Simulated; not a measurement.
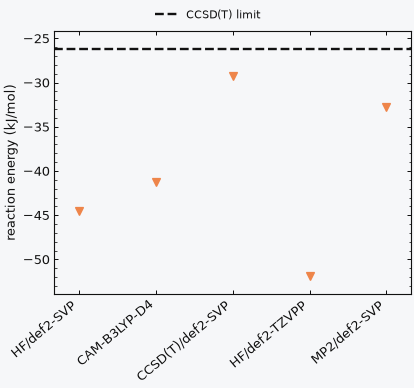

Electronic reaction energy of SnSi₂NH₉ (N[SiH]([SiH3])[SnH3]) + NH₃ (N) → Si₂N₂H₈ (N[SiH](N)[SiH3]) + SnH₄ ([SnH4]) (SMILES in brackets) at several levels (functionals in def2-TZVPP unless a basis is named), isolated molecules at PBE0-D4 triple-zeta geometries, minima by their frequencies, no zero-point or thermal terms. The line is frozen-core CCSD(T) at the basis limit (MP2 extrapolated from triple and quadruple zeta, plus CCSD(T) less MP2 in a smaller set). The distance of HF/def2-SVP, CCSD(T)/def2-SVP and MP2/def2-SVP to the limit includes basis error. Core potentials past Kr. The limit lies 6.7 kJ/mol from CCSD(T)/def2-TZVPP, so the line itself is uncertain by a part of that.

Question: What range do the values span, the line included?

Answer: From −51.9 kJ/mol (HF/def2-TZVPP) to −26.2 kJ/mol (CCSD(T) limit).

Question: What do zero-point energy and temperature add?

Answer: Zero-point change −6.5 kJ/mol; at 298.15 K and 1 bar the CCSD(T) limit plus thermal terms gives an enthalpy of reaction of −36.2 and a free energy of −29.2 kJ/mol (harmonic PBE0-D4 modes, ideal gas).

Caveats: outer-core shells are correlated without core-valence functions, which makes the correlated values less sure; spin-orbit coupling is left out, and with Sn it can shift these values.
